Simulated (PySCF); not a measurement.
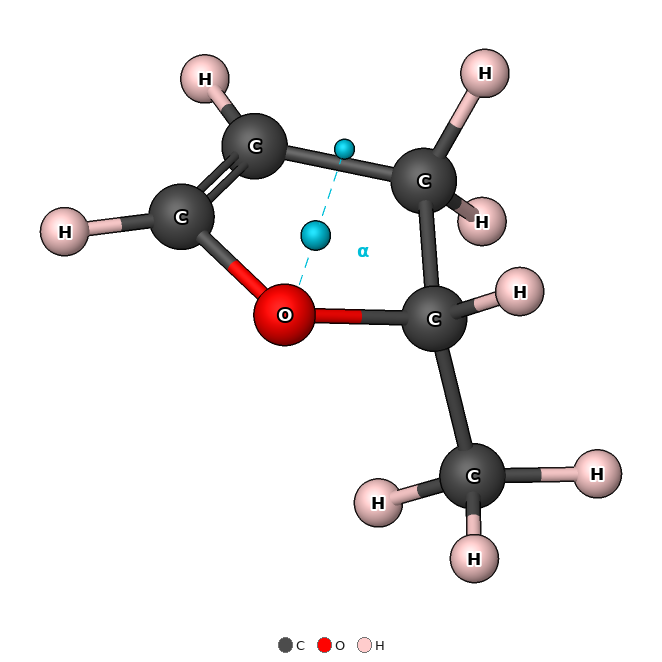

The small points mark where nucleus-independent chemical shifts (NICS) were computed: at the centre of each lettered ring and 1 Å above and below it. Geometry: a frame of a GFN2-xTB molecular-dynamics simulation, not a minimum. Level of theory: GIAO PBE0/pcSseg-1 NMR shielding, non-relativistic, gas phase (PySCF 2.14.0).

Give NICS(0), NICS(1) and the out-of-plane component NICS(1)zz for each ring (means of the two sides).

```tsv
ring	members	NICS(0)	NICS(1)	NICS(1)zz
α	C4O	−4.2	−2.3	−3.4
```

Values in ppm.

### What do the values say about the ring currents?

Ring α: weak, as in a non-aromatic ring. NICS is one index among several.

Time and hardware: the PBE0/pcSseg-1 NMR shielding run behind this (14 atoms in its input) took 34 s (wall time) on one thread (processor not recorded).
